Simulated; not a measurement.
# antimonene bilayer, AA': dipole of the cell against applied field, fitted and tested on a withheld row

System: antimonene bilayer, AA', 4 Sb in the cell. Cell as run: a = 4.066, b = 4.066, c = 25.346 Å, angles 90.0, 90.0, 120.0°, 4 atoms. From the study “Antimonene bilayer (AA') in a perpendicular field”.

Method: plane-wave DFT, PBE-D3(BJ), built-in PAW; response to a field along the normal, atoms held. The program's warnings: xc potential rough in thin density. Semilocal functionals give gaps that are too small, and excitons are not included. Spin-orbit coupling is left out, which matters for the bands of elements this heavy.

The table, with one value held back:

```
applied field (V/Å)  dipole of the cell (e·Å)
               -0.1                   -0.0738
                  0                    0.0000
                0.1                         ?
                0.2                    0.1476
                0.3                    0.2216
```

**Question.** Choose a law, fit it, and give the withheld dipole of the cell (applied field = 0.1 V/Å).

**Law.** In a weak field the induced dipole is proportional to the field, so the points should lie on a straight line whose intercept is the permanent dipole. In symbols, p = c0 + c1 F, with dipole of the cell in e·Å.

**Fit.** Least squares on 4 rows: the means are 0.1 for F and 0.07385 for the value; the sums about the means are Sxx = 0.1 and Sxy = 0.07384. So c1 = Sxy/Sxx = 0.7384 and c0 = 0.07385 − c1 × 0.1 = 1.0000e-5.

```
applied field (V/Å)  computed       fit  computed − fit
               -0.1   -0.0738  -0.07383         0.00003
                  0    0.0000   0.00001        -0.00001
                0.2    0.1476   0.14769        -0.00009
                0.3    0.2216   0.22153         0.00007
```

The slope, 0.738 e Å²/V, is the response of the cell; times 14.40 eV Å it is a polarisability volume α of 10.6 Å³. Over the cell's area of 14.32 Å², 4πα/A = 9.33 Å, which in a slab model is d (1 − 1/ε).

**Prediction.** At applied field = 0.1 V/Å the law predicts 0.07385 e·Å. The computed value is 0.0738 e·Å, within one unit of its last digit of the prediction. The row lies between fitted rows, so this is an interpolation. The miss is of the size of the rounding of the printed values.

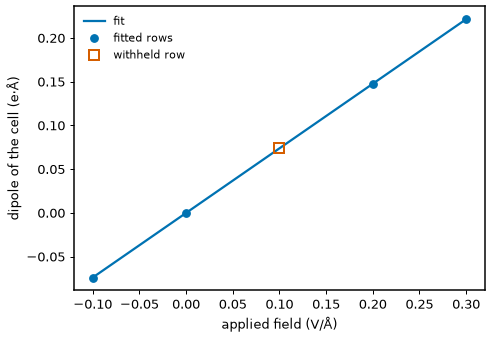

The rows, the fitted law and the withheld row.

Wall times in the study that this comes from, which may hold more runs than are used here (PBE-D3(BJ), Sb, 4 atoms, k-mesh 12×12×1, cutoff 420 eV), all on 2 threads of Arm Neoverse N1, shared host:

| run | runs | wall time |
| --- | --- | --- |
| SCF, bands and DOS | 1 | 47 s |
| SCF and bands | 4 | 47 to 49 s each |

[Logs are printed without paths, hosts, clocks, repeated set-up lines and the standing remarks that a program may print on its own settings, such as how far it seeks lower states.]

[Hosts, paths, dates, database ids (printed as entryN), source tags and the programs' standing remarks are cut or masked in the printed files.]

[Maps of the electrostatic potential energy from the program leave out the sawtooth potential of an applied field or a dipole correction, so their vacuum need not be flat; planar profiles and work functions include it.]
